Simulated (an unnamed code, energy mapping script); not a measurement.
# CrN in the zinc-blende structure: energy mapping under PBE+U (3.85 eV), part 2 of 3

Wanted: the magnetic order of CrN in the zinc-blende structure, its couplings and an estimate of its ordering temperature, by PBE+U (3.85 eV).

PBE with U = 3.85 eV on Cr d, ortho-atomic projectors; plane waves, U on orthogonalised atomic orbitals unless named otherwise, collinear spin, no spin–orbit coupling.

So far. Step 4 (Parallel start in cell A (4 atoms)): The run ends ferromagnetic.

## (5) Run 2 (compensated +−; cell A, 4 atoms)

This order reverses 6 of the 12 neighbours at 3.25 Å, 6 of the 6 neighbours at 4.59 Å and 12 of the 24 neighbours at 5.62 Å, counted for an average magnetic atom.

input.yaml reads:

```yaml
crystal:
  lattice:
    - [0.0, -2.295917389, -2.295917389]
    - [-2.295917389, 0.0, -2.295917389]
    - [2.295917389, 2.295917389, -4.591834778]
  atoms:
    - { symbol: Cr, position: [0.5, 0.5, 0.5], spin: 3.0 }
    - { symbol: Cr, position: [0.0, 0.0, 0.0], spin: -3.0 }
    - { symbol: "N", position: [0.125, 0.125, 0.625] }
    - { symbol: "N", position: [0.625, 0.625, 0.125] }
magnetization:
  spin_polarized: true
kpoints:
  mp_grid: { grid: [13, 13, 13] }
hamiltonian:
  xc: pbe
  hubbard:
    sites:
      - { species: Cr, l: d, u_eff: 3.85 }
      - { site: 0, l: d, u_eff: 3.85, starting_ns: [{ spin: up, occupation_matrix: cr1_major }, { spin: down, occupation_matrix: cr1_minor }] }
      - { site: 1, l: d, u_eff: 3.85, starting_ns: [{ spin: up, occupation_matrix: cr1_minor }, { spin: down, occupation_matrix: cr1_major }] }
    projectors: ortho-atomic
    occupation_matrices:
      cr1_major:
        matrix:
          - [0.939, 0.0, 0.0, 0.0, 0.0]
          - [0.0, 0.716, 0.0, 0.0, 0.0]
          - [0.0, 0.0, 0.716, 0.0, 0.0]
          - [0.0, 0.0, 0.0, 0.939, 0.0]
          - [0.0, 0.0, 0.0, 0.0, 0.716]
      cr1_minor:
        matrix:
          - [0.068, 0.0, 0.0, 0.0, 0.0]
          - [0.0, 0.145, 0.0, 0.0, 0.0]
          - [0.0, 0.0, 0.145, 0.0, 0.0]
          - [0.0, 0.0, 0.0, 0.068, 0.0]
          - [0.0, 0.0, 0.0, 0.0, 0.145]
scf:
  occupations: { method: fermi_dirac, width: 0.03 }
output:
  eigenvalues: true
  write_density: true
  write_potential: true
  elf: true
  volumetric_format: npy
```

On the command line:

```
dft run input.yaml --threads 4 --pin off --max-ram 8192MiB --backend cpu --events-out ev --progress --plain --runs-dir out
```

Numbers of over 12 decimals in the logs are rounded to 6 here.

Log:

```text
[...]
Crystal: 4 atoms, lattice volume = 48.409 Å³
Basis set: ecut = 420 eV, 935 PW (Γ)
Bands: 27, of which v1, the nominal top of the filled ones, is band 19 counted from 1 (18 counted from 0)
Symmetry: 6 space group operations
[...]
k-points: 231 of 2197 (time reversal used)
[...]
Starting moments: Σ|m| = 6 μB on 2 of 4 sites
Starting magnetic order: antiferromagnet; a translation exchanges its spin sublattices: spin-degenerate at every k-point
[...]
SCF iter   1: F=—  HF=-7520.093158 eV  |F-HF|=—  |Δ(HF+E_count)|=         —  Δρ=8.67e-2 (↑8.67e-2 ↓8.67e-2)  dr2=1.31e1  dr2_m=7.70e-1  M=0.000 μB ∫|m|=6.066 μB  β_m=0.30  ethr=3.10e-3  ⟨swp⟩=3.4  Hψ=21404  notcnv=0
[...]
SCF iter  15: F=—  HF=-7518.717676 eV  |F-HF|=—  |Δ(HF+E_count)|=   2.12e-4  Δρ=6.34e-4 (↑6.34e-4 ↓6.34e-4)  dr2=5.44e-6  dr2_m=1.77e-4  M=0.000 μB ∫|m|=6.845 μB  β_m=0.30  ethr=2.63e-10  ⟨swp⟩=8.0  Hψ=22276  notcnv=0
[...]
spin-set hold released at iteration 15 (site moments' squared step at or under half its running peak, from the soft ceiling on): the magnetisation degrees of freedom join the quasi-Newton model from the next iteration; the mixer history was flushed
SCF iter  16: F=—  HF=-7518.717824 eV  |F-HF|=—  |Δ(HF+E_count)|=   1.49e-4  Δρ=5.78e-4 (↑5.78e-4 ↓5.78e-4)  dr2=8.59e-6  dr2_m=1.46e-4  M=0.000 μB ∫|m|=6.840 μB  β_m=0.33  ethr=8.94e-10  ⟨swp⟩=2.5  Hψ=10810  notcnv=0
[...]
SCF iter  21: F=-7518.718206 eV  HF=-7518.718206 eV  |F-HF|=2.54e-9  |Δ(HF+E_count)|=   3.96e-8  Δρ=2.30e-6 (↑2.30e-6 ↓2.30e-6)  dr2=7.04e-9  dr2_m=5.07e-10  M=0.000 μB ∫|m|=6.807 μB  ethr=1.67e-10  ⟨swp⟩=1.0  Hψ=15438  notcnv=0
SCF 1 converged in 21 iterations: F = -7518.718206 eV  dr2 = 7.04e-9
[...]
SCF converged after 21 iterations
an eigenvalue changed by more than its tolerance at an iteration that met the thresholds in force, so the SCF went on 1 time: the last check found none over its tolerance
Magnetization: 0.0000 μB (19.0000 up, 19.0000 down)
Absolute magnetization: 6.8077 μB (∫|ρ↑−ρ↓|, with the PAW one-centre terms)
[...]
Per-site moments (μB) at R_I (Å): [(2.461935, 0.820183), (-2.461935, 0.820183), (-0.278156, 0.820183), (0.278156, 0.820183)]
Free energy (F): -7518.718206 eV
[...]
Internal energy: -7518.711632 eV  (E = F + TS)
E sigma→0 (E₀):  -7518.714919 eV
Entropy (-TS):   -0.006574 eV (-1.644 meV/atom)
Fermi energy:    11.377394 eV
[...]
--- Specified on-site occupations, and those of the state reported ---
  electrons in the specified blocks: 9.1940 specified, 9.2191 found
[...]
--- Band table (eV; the first three rows and the last of 462) ---
  k-point 0 ↑: bands = [... 15 lower, 7.3568, 9.0515, 9.0515, 12.0842, 13.7362, 13.7362, 13.8677, 15.1626, ... 4 higher]
  k-point 1 ↑: bands = [... 15 lower, 7.3645, 9.0371, 9.0371, 12.1150, 13.7270, 13.7270, 13.9356, 15.1808, ... 4 higher]
  k-point 2 ↑: bands = [... 15 lower, 7.3871, 8.9972, 8.9972, 12.2066, 13.7030, 13.7030, 14.1281, 15.2312, ... 4 higher]
  k-point 230 ↓: bands = [... 15 lower, 7.9575, 9.0178, 9.8800, 10.6111, 11.0825, 11.7574, 13.4589, 14.6388, ... 4 higher]
Occupation matrices written to <dir>
```

Run time: 21 s. Hardware: 4 threads of Arm Neoverse V1, shared host; peak memory 0.8 GiB; 82 s of CPU time.

Spin moment in the sphere by atom:

```
atom  spin moment in the sphere (μB)
 Cr1                            2.46
 Cr2                           -2.46
  N3                           -0.28
  N4                            0.28
```

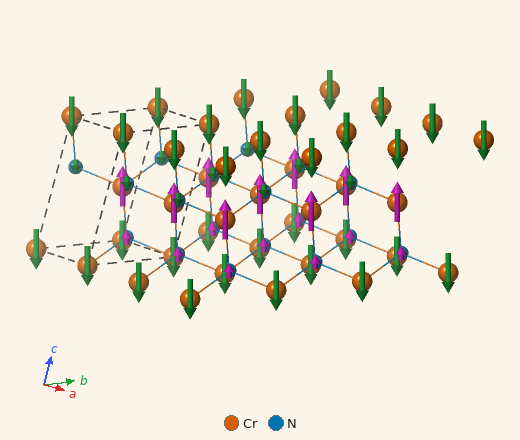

Spin moment in the sphere as arrows, the longest 2.46 μB. Up and down stand for the sign. Arrows give size and sign along the axis of quantisation, drawn up and down the page. Each arrow also spans its atom, so small moments look longer than they are. The two directions have two colours. Bonds to atoms that aren't drawn are left out. 3×3×1 cells are drawn. Some periodic images of atoms are drawn too.

The run ends antiferromagnetic, 283.44 meV a magnetic atom above the parallel order of its cell, a difference that unlike orbital or electronic states can set, not exchange alone (energies taken at zero occupation width, not the printed F).

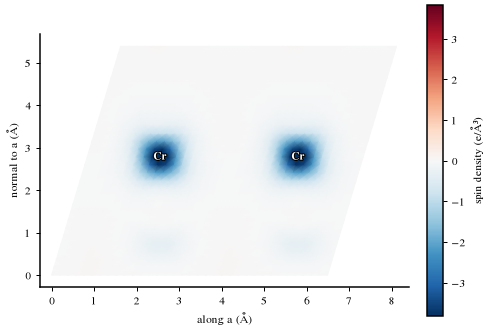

Spin density in the ac plane at fractional y = 0.000, with atoms of Cr within 0.2 Å of it. The map starts off the cell's origin, so that atoms lie inside it.

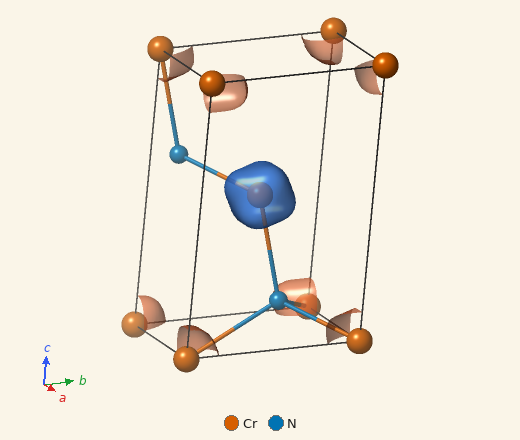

Surfaces of spin density = ±0.81 e/Å³, which hold about 50 % of the integral of its size. The two colours are the two signs. Bonds to atoms that aren't drawn are left out.

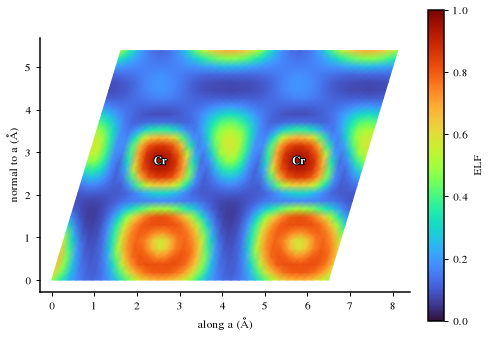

ELF in the ac plane at fractional y = 0.000, with atoms of Cr within 0.2 Å of it. It is the smooth field of the valence electrons, not physical close to the nuclei. The map starts off the cell's origin, so that atoms lie inside it.

## (6) Run 3 (parallel; cell B, 4 atoms)

A new cell needs its own zero of energy.

This run holds the same structure in another cell (c 5.624 → 4.592 Å, α 73.2 → 90.0°, β 73.2 → 90.0°, γ 60.0 → 90.0°).

input.yaml reads:

```yaml
crystal:
  lattice:
    - [0.0, -2.295917389, -2.295917389]
    - [0.0, 2.295917389, -2.295917389]
    - [4.591834778, 0.0, 0.0]
  atoms:
    - { symbol: Cr, position: [0.5, 0.5, 0.5], spin: 3.0 }
    - { symbol: Cr, position: [0.0, 0.0, 0.0], spin: 3.0 }
    - { symbol: "N", position: [0.0, 0.5, 0.75] }
    - { symbol: "N", position: [0.5, 0.0, 0.25] }
magnetization:
  spin_polarized: true
kpoints:
  mp_grid: { grid: [11, 11, 8] }
hamiltonian:
  xc: pbe
  hubbard:
    sites:
      - { species: Cr, l: d, u_eff: 3.85 }
      - { site: 0, l: d, u_eff: 3.85, starting_ns: [{ spin: up, occupation_matrix: cr1_major }, { spin: down, occupation_matrix: cr1_minor }] }
      - { site: 1, l: d, u_eff: 3.85, starting_ns: [{ spin: up, occupation_matrix: cr1_major }, { spin: down, occupation_matrix: cr1_minor }] }
    projectors: ortho-atomic
    occupation_matrices:
      cr1_major:
        matrix:
          - [0.939, 0.0, 0.0, 0.0, 0.0]
          - [0.0, 0.716, 0.0, 0.0, 0.0]
          - [0.0, 0.0, 0.716, 0.0, 0.0]
          - [0.0, 0.0, 0.0, 0.939, 0.0]
          - [0.0, 0.0, 0.0, 0.0, 0.716]
      cr1_minor:
        matrix:
          - [0.068, 0.0, 0.0, 0.0, 0.0]
          - [0.0, 0.145, 0.0, 0.0, 0.0]
          - [0.0, 0.0, 0.145, 0.0, 0.0]
          - [0.0, 0.0, 0.0, 0.068, 0.0]
          - [0.0, 0.0, 0.0, 0.0, 0.145]
scf:
  occupations: { method: fermi_dirac, width: 0.03 }
output:
  eigenvalues: true
```

Log:

```text
[...]
Crystal: 4 atoms, lattice volume = 48.409 Å³
Basis set: ecut = 420 eV, 927 PW (Γ)
Bands: 27, of which v1, the nominal top of the filled ones, is band 19 counted from 1 (18 counted from 0)
Symmetry: 16 space group operations
[...]
k-points: 105 of 968 (time reversal used)
[...]
Starting moments: Σ|m| = 6 μB on 2 of 4 sites
[...]
k-point 1 ↑: bands = [... 15 lower, 7.9254, 8.4849, 8.5371, 8.6179, 9.0106, 11.2075, 11.5980, 11.5980, ... 4 higher]
  k-point 2 ↑: bands = [... 15 lower, 7.6161, 8.3760, 8.3868, 8.5908, 8.9531, 11.9188, 12.0990, 12.0990, ... 4 higher]
  k-point 104 ↓: bands = [... 15 lower, 8.2953, 13.0098, 13.0098, 14.5699, 14.5699, 15.7007, 15.7007, 15.9654, ... 4 higher]
Occupation matrices written to <dir>
[key lines of the parts left out:]
SCF converged after 17 iterations
Magnetization: 6.0000 μB (22.0000 up, 16.0000 down)
Free energy (F): -7519.286518 eV
Fermi energy:    11.732497 eV
```

Elapsed: 15 s, on 4 threads; peak memory 0.56 GiB.

The run ends ferromagnetic. For each magnetic atom its energy differs from the parallel run of the first cell by -1.43 meV, an error that one common reference would have brought in.

## (7) Compensated +− start in cell B (4 atoms)

This order reverses 8 of the 12 neighbours at 3.25 Å, 0 of the 6 neighbours at 4.59 Å and 16 of the 24 neighbours at 5.62 Å, counted for an average magnetic atom.

Edit input.yaml of step 6 so:

```diff
@@ -7,3 +7,3 @@
     - { symbol: Cr, position: [0.5, 0.5, 0.5], spin: 3.0 }
-    - { symbol: Cr, position: [0.0, 0.0, 0.0], spin: 3.0 }
+    - { symbol: Cr, position: [0.0, 0.0, 0.0], spin: -3.0 }
     - { symbol: "N", position: [0.0, 0.5, 0.75] }
@@ -20,3 +20,3 @@
       - { site: 0, l: d, u_eff: 3.85, starting_ns: [{ spin: up, occupation_matrix: cr1_major }, { spin: down, occupation_matrix: cr1_minor }] }
-      - { site: 1, l: d, u_eff: 3.85, starting_ns: [{ spin: up, occupation_matrix: cr1_major }, { spin: down, occupation_matrix: cr1_minor }] }
+      - { site: 1, l: d, u_eff: 3.85, starting_ns: [{ spin: up, occupation_matrix: cr1_minor }, { spin: down, occupation_matrix: cr1_major }] }
     projectors: ortho-atomic
```

Log:

```text
[...]
Crystal: 4 atoms, lattice volume = 48.409 Å³
Basis set: ecut = 420 eV, 927 PW (Γ)
Bands: 27, of which v1, the nominal top of the filled ones, is band 19 counted from 1 (18 counted from 0)
Symmetry: 8 space group operations
[...]
k-points: 105 of 968 (time reversal used)
[...]
Starting moments: Σ|m| = 6 μB on 2 of 4 sites
[...]
k-point 1 ↑: bands = [... 15 lower, 8.4091, 8.4091, 9.4568, 11.0003, 12.7394, 12.7394, 14.0729, 15.0547, ... 4 higher]
  k-point 2 ↑: bands = [... 15 lower, 8.2939, 8.2939, 9.1068, 11.5327, 12.9803, 12.9803, 14.6370, 15.1165, ... 4 higher]
  k-point 104 ↓: bands = [... 15 lower, 8.2301, 9.1762, 9.6272, 10.0506, 10.4751, 11.3331, 13.9650, 13.9725, ... 4 higher]
Occupation matrices written to <dir>
[key lines of the parts left out:]
SCF converged after 14 iterations
Magnetization: 0.0000 μB (19.0000 up, 19.0000 down)
Free energy (F): -7518.504667 eV
Fermi energy:    11.374337 eV
```

The job ended after 6.2 s (4 threads; peak memory 0.54 GiB).

The run ends antiferromagnetic, 391.06 meV a magnetic atom above the parallel order of its cell, a difference that unlike orbital or electronic states can set, not exchange alone (energies taken at zero occupation width, not the printed F).

## (8) Order 5: parallel, cell C of 6 atoms

The parallel order again, as the reference for this cell.

input.yaml reads:

```yaml
crystal:
  lattice:
    - [0.0, 2.295917389, 2.295917389]
    - [0.0, 2.295917389, -2.295917389]
    - [-6.887752167, -2.295917389, 0.0]
  atoms:
    - { symbol: Cr, position: [0.0, 0.0, 0.0], spin: 3.0 }
    - { symbol: Cr, position: [0.333333333, 0.333333333, 0.666666667], spin: 3.0 }
    - { symbol: Cr, position: [0.666666667, 0.666666667, 0.333333333], spin: 3.0 }
    - { symbol: "N", position: [0.416666667, 0.916666667, 0.833333333] }
    - { symbol: "N", position: [0.75, 0.25, 0.5] }
    - { symbol: "N", position: [0.083333333, 0.583333333, 0.166666667] }
magnetization:
  spin_polarized: true
kpoints:
  mp_grid: { grid: [11, 11, 11] }
hamiltonian:
  xc: pbe
  hubbard:
    sites:
      - { species: Cr, l: d, u_eff: 3.85 }
      - { site: 0, l: d, u_eff: 3.85, starting_ns: [{ spin: up, occupation_matrix: cr1_major }, { spin: down, occupation_matrix: cr1_minor }] }
      - { site: 1, l: d, u_eff: 3.85, starting_ns: [{ spin: up, occupation_matrix: cr1_major }, { spin: down, occupation_matrix: cr1_minor }] }
      - { site: 2, l: d, u_eff: 3.85, starting_ns: [{ spin: up, occupation_matrix: cr1_major }, { spin: down, occupation_matrix: cr1_minor }] }
    projectors: ortho-atomic
    occupation_matrices:
      cr1_major:
        matrix:
          - [0.939, 0.0, 0.0, 0.0, 0.0]
          - [0.0, 0.716, 0.0, 0.0, 0.0]
          - [0.0, 0.0, 0.716, 0.0, 0.0]
          - [0.0, 0.0, 0.0, 0.939, 0.0]
          - [0.0, 0.0, 0.0, 0.0, 0.716]
      cr1_minor:
        matrix:
          - [0.068, 0.0, 0.0, 0.0, 0.0]
          - [0.0, 0.145, 0.0, 0.0, 0.0]
          - [0.0, 0.0, 0.145, 0.0, 0.0]
          - [0.0, 0.0, 0.0, 0.068, 0.0]
          - [0.0, 0.0, 0.0, 0.0, 0.145]
scf:
  occupations: { method: fermi_dirac, width: 0.03 }
output:
  eigenvalues: true
```

Log:

```text
[...]
Crystal: 6 atoms, lattice volume = 72.614 Å³
Basis set: ecut = 420 eV, 1403 PW (Γ)
Bands: 40, of which v1, the nominal top of the filled ones, is band 29 counted from 1 (28 counted from 0)
Symmetry: 24 space group operations
[...]
k-points: 126 of 1331 (time reversal used)
[...]
Starting moments: Σ|m| = 9 μB on 3 of 6 sites
[...]
k-point 1 ↑: bands = [... 25 lower, 8.3371, 8.5106, 8.5233, 8.8542, 8.9398, 12.0633, 12.2108, 12.2108, ... 7 higher]
  k-point 2 ↑: bands = [... 25 lower, 8.4446, 8.4845, 8.5365, 8.8064, 8.9745, 11.6815, 11.9258, 11.9258, ... 7 higher]
  k-point 125 ↓: bands = [... 25 lower, 12.9560, 12.9560, 14.7220, 14.7220, 15.5437, 15.6072, 15.6072, 15.7338, ... 7 higher]
Occupation matrices written to <dir>
[key lines of the parts left out:]
SCF converged after 17 iterations
Magnetization: 9.0000 μB (33.0000 up, 24.0000 down)
Free energy (F): -11278.927353 eV
Fermi energy:    11.739682 eV
```

Elapsed: 36 s, on 4 threads; peak memory 0.83 GiB.

The run ends ferromagnetic. For each magnetic atom its energy differs from the parallel run of the first cell by -0.50 meV, an error that one common reference would have brought in.

## (9) Uncompensated ++− start in cell C (6 atoms)

This order reverses 5.33 of the 12 neighbours at 3.25 Å, 1.33 of the 6 neighbours at 4.59 Å and 16 of the 24 neighbours at 5.62 Å, counted for an average magnetic atom.

Edit input.yaml of step 8 so:

```diff
@@ -8,3 +8,3 @@
     - { symbol: Cr, position: [0.333333333, 0.333333333, 0.666666667], spin: 3.0 }
-    - { symbol: Cr, position: [0.666666667, 0.666666667, 0.333333333], spin: 3.0 }
+    - { symbol: Cr, position: [0.666666667, 0.666666667, 0.333333333], spin: -3.0 }
     - { symbol: "N", position: [0.416666667, 0.916666667, 0.833333333] }
@@ -23,3 +23,3 @@
       - { site: 1, l: d, u_eff: 3.85, starting_ns: [{ spin: up, occupation_matrix: cr1_major }, { spin: down, occupation_matrix: cr1_minor }] }
-      - { site: 2, l: d, u_eff: 3.85, starting_ns: [{ spin: up, occupation_matrix: cr1_major }, { spin: down, occupation_matrix: cr1_minor }] }
+      - { site: 2, l: d, u_eff: 3.85, starting_ns: [{ spin: up, occupation_matrix: cr1_minor }, { spin: down, occupation_matrix: cr1_major }] }
     projectors: ortho-atomic
```

Log:

```text
[...]
Crystal: 6 atoms, lattice volume = 72.614 Å³
Basis set: ecut = 420 eV, 1403 PW (Γ)
Bands: 40, of which v1, the nominal top of the filled ones, is band 29 counted from 1 (28 counted from 0)
Symmetry: 8 space group operations
[...]
k-points: 126 of 1331 (time reversal used)
[...]
Starting moments: Σ|m| = 9 μB on 3 of 6 sites
[...]
k-point 1 ↑: bands = [... 25 lower, 8.3816, 8.6189, 9.1113, 11.0004, 12.4892, 12.4892, 13.2122, 13.8018, ... 7 higher]
  k-point 2 ↑: bands = [... 25 lower, 8.4157, 8.6182, 9.1992, 10.8312, 12.4067, 12.4067, 13.2313, 13.9256, ... 7 higher]
  k-point 125 ↓: bands = [... 25 lower, 9.9394, 10.1315, 10.6036, 11.7628, 12.2236, 14.1856, 14.1938, 14.6531, ... 7 higher]
Occupation matrices written to <dir>
[key lines of the parts left out:]
SCF converged after 46 iterations
Magnetization: 2.8609 μB (29.9304 up, 27.0696 down)
Free energy (F): -11278.146670 eV
Fermi energy:    11.509426 eV
```

It took 2.9 min on 4 threads; peak memory 2 GiB.

The run ends ferrimagnetic, 260.36 meV a magnetic atom above the parallel order of its cell, a difference that unlike orbital or electronic states can set, not exchange alone (energies taken at zero occupation width, not the printed F).

## (10) Parallel start in cell D (6 atoms)

A new cell needs its own zero of energy.

This run holds the same structure in another cell (c 7.260 → 7.953 Å, α 102.9 → 90.0°, β 102.9 → 90.0°, γ 90.0 → 120.0°).

input.yaml reads:

```yaml
crystal:
  lattice:
    - [0.0, 2.295917389, 2.295917389]
    - [-2.295917389, 0.0, -2.295917389]
    - [-4.591834778, -4.591834778, 4.591834778]
  atoms:
    - { symbol: Cr, position: [0.0, 0.0, 0.0], spin: 3.0 }
    - { symbol: Cr, position: [0.333333333, 0.666666667, 0.666666667], spin: 3.0 }
    - { symbol: Cr, position: [0.666666667, 0.333333333, 0.333333333], spin: 3.0 }
    - { symbol: "N", position: [0.333333333, 0.666666667, 0.916666667] }
    - { symbol: "N", position: [0.666666667, 0.333333333, 0.583333333] }
    - { symbol: "N", position: [0.0, 0.0, 0.25] }
magnetization:
  spin_polarized: true
kpoints:
  mp_grid: { grid: [13, 13, 5] }
hamiltonian:
  xc: pbe
  hubbard:
    sites:
      - { species: Cr, l: d, u_eff: 3.85 }
      - { site: 0, l: d, u_eff: 3.85, starting_ns: [{ spin: up, occupation_matrix: cr1_major }, { spin: down, occupation_matrix: cr1_minor }] }
      - { site: 1, l: d, u_eff: 3.85, starting_ns: [{ spin: up, occupation_matrix: cr1_major }, { spin: down, occupation_matrix: cr1_minor }] }
      - { site: 2, l: d, u_eff: 3.85, starting_ns: [{ spin: up, occupation_matrix: cr1_major }, { spin: down, occupation_matrix: cr1_minor }] }
    projectors: ortho-atomic
    occupation_matrices:
      cr1_major:
        matrix:
          - [0.939, 0.0, 0.0, 0.0, 0.0]
          - [0.0, 0.716, 0.0, 0.0, 0.0]
          - [0.0, 0.0, 0.716, 0.0, 0.0]
          - [0.0, 0.0, 0.0, 0.939, 0.0]
          - [0.0, 0.0, 0.0, 0.0, 0.716]
      cr1_minor:
        matrix:
          - [0.068, 0.0, 0.0, 0.0, 0.0]
          - [0.0, 0.145, 0.0, 0.0, 0.0]
          - [0.0, 0.0, 0.145, 0.0, 0.0]
          - [0.0, 0.0, 0.0, 0.068, 0.0]
          - [0.0, 0.0, 0.0, 0.0, 0.145]
scf:
  occupations: { method: fermi_dirac, width: 0.03 }
output:
  eigenvalues: true
```

Log:

```text
[...]
Crystal: 6 atoms, lattice volume = 72.614 Å³
Basis set: ecut = 420 eV, 1407 PW (Γ)
Bands: 40, of which v1, the nominal top of the filled ones, is band 29 counted from 1 (28 counted from 0)
Symmetry: 18 space group operations
[...]
k-points: 91 of 845 (time reversal used)
[...]
Starting moments: Σ|m| = 9 μB on 3 of 6 sites
[...]
k-point 1 ↑: bands = [... 25 lower, 8.5116, 8.6262, 8.6262, 8.9809, 8.9809, 10.9544, 12.4314, 13.6165, ... 7 higher]
  k-point 2 ↑: bands = [... 25 lower, 8.5044, 8.5310, 8.5310, 9.1095, 9.1095, 10.5467, 13.1708, 13.4434, ... 7 higher]
  k-point 90 ↓: bands = [... 25 lower, 13.4452, 13.5387, 14.6426, 14.7429, 14.8084, 15.4567, 15.5242, 15.5836, ... 7 higher]
Occupation matrices written to <dir>
[key lines of the parts left out:]
SCF converged after 17 iterations
Magnetization: 9.0000 μB (33.0000 up, 24.0000 down)
Free energy (F): -11278.926431 eV
Fermi energy:    11.746256 eV
```

It took 26 s on 4 threads; peak memory 0.68 GiB; 96 s of CPU time.

The run ends ferromagnetic. For each magnetic atom its energy differs from the parallel run of the first cell by -0.24 meV, an error that one common reference would have brought in.

(Part 2 of 3 ends here.)

[Logs and program files are shortened in this print: banners, set-up blocks, solver, clock and traceback lines can be left out without a mark of their own.]

[Logs are printed without paths, hosts, clocks, repeated set-up lines and the standing remarks that a program may print on its own settings, such as how far it seeks lower states.]

[Hosts, paths, dates, database ids (printed as entryN), source tags and the programs' standing remarks are cut or masked in the printed files.]

[Where a cell is said to come from a database of computed structures, the database is the Materials Project.]
